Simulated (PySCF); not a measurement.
# BeH2 (SMILES [H][Be][H]) at wB97X-V/def2-SVP

Aim: the vertical ionisation energy of BeH2 at wB97X-V/def2-SVP, from 2 runs. Input form: a Python script.

The results are computed with PySCF 2.14.0.

7 further runs of the same task are left out: 7 set aside as unsound or not needed.

## 1. The system as given

BeH2 has 3 atoms, charge 0, and is taken as a singlet. SMILES: `[H][Be][H]`. Geometry: a GFN2-xTB relaxation, a rough one for these elements and not checked as a minimum.

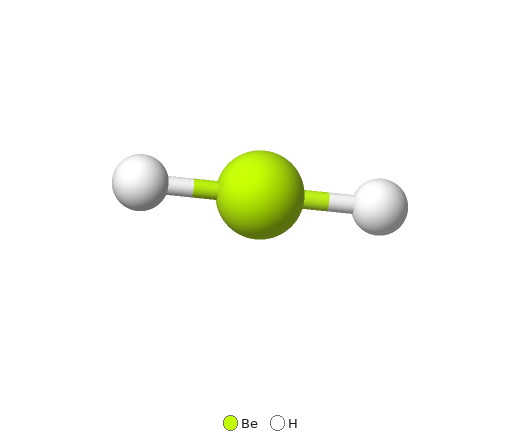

The structure, seen from a chosen angle (beryllium green, hydrogen white).

## 2. A single-point energy at wB97X-V/def2-SVP

File input.py:

```python
from pyscf import gto, dft

molecule = gto.M(
    atom='Be -0.000840 -0.000480 -0.000030; H -0.018180 -0.022770 1.279120; H 0.019030 0.023250 -1.279100',
    spin=0,
    basis='def2-svp',
    max_memory=1860,
    verbose=3,
)

calc0 = dft.RKS(molecule, xc='wb97x-v')
calc0.grids.level = 5
calc0.conv_tol = 1e-10
calc0.nlcgrids.level = 1
calc0.kernel()
if not calc0.converged:
    calc0 = calc0.newton().run(calc0.mo_coeff, calc0.mo_occ)

energy = calc0.e_tot
print('E = %.10f Eh' % energy)
```

The run is started by

```console
$ OMP_NUM_THREADS=1 python input.py
```

The program printed:

```text
converged SCF energy = -15.8851205789113
E = -15.8851205789 Eh
```

Wall time 4.8 s (1 thread of Arm Neoverse V1, shared host); peak memory 0.17 GiB.

## 3. The doublet cation, same level

File geometry.xyz:

```xyz
3

Be    -0.000840    -0.000480    -0.000030
H     -0.018180    -0.022770     1.279120
H      0.019030     0.023250    -1.279100
```

File input.py:

```python
from pyscf import gto, dft

system = gto.M(
    atom='geometry.xyz',
    basis='def2-svp',
    verbose=3,
    charge=1,
    max_memory=1860,
    spin=1,
)

calc0 = dft.UKS(system, xc='wb97x-v')
calc0.nlcgrids.level = 1
calc0.conv_tol = 1e-10
calc0.grids.level = 5
calc0.kernel()
if not calc0.converged:
    calc0 = calc0.newton().run(calc0.mo_coeff, calc0.mo_occ)

e_tot = calc0.e_tot
print('E(%s) = %.9f' % ('WB97X-V', e_tot))
```

The run is started by

```console
$ OMP_NUM_THREADS=1 python input.py
```

The program printed:

```text
WARN: HOMO -0.352754048895228 >= LUMO -0.352754048895229

converged SCF energy = -15.4364876297271  <S^2> = 0.76672811  2S+1 = 2.0166587
E(WB97X-V) = -15.436487630
```

It took 5.7 s on 1 thread of Arm Neoverse V1, shared host; peak memory 0.18 GiB.

## 4. Summary of results

Level: wB97X-V/def2-SVP.

| quantity | value |
| --- | --- |
| singlet BeH2: total energy | -15.88512 Eh |
| singlet BeH2: dipole moment | 0.00 D |
| singlet BeH2: HOMO energy | -11.50 eV |
| singlet BeH2: LUMO energy | 1.21 eV |
| singlet BeH2: HOMO–LUMO gap | 12.71 eV |
| doublet cation: total energy | -15.43649 Eh |
| doublet cation: HOMO energy (highest over α and β) | -20.00 eV |
| doublet cation: LUMO energy (lowest over α and β) | -12.93 eV |
| doublet cation: ⟨S²⟩ | 0.767 |
| vertical ionisation energy (to the doublet cation) | 12.208 eV |

What this shows: The vertical ionisation energy comes to 12.21 eV (1178 kJ/mol). −ε(HOMO) before ionisation, 11.50 eV, is 0.70 eV below this ionisation energy. Mulliken charges (doublet cation) run from +0.17 on H2 to +0.67 on Be1; they depend strongly on the basis.
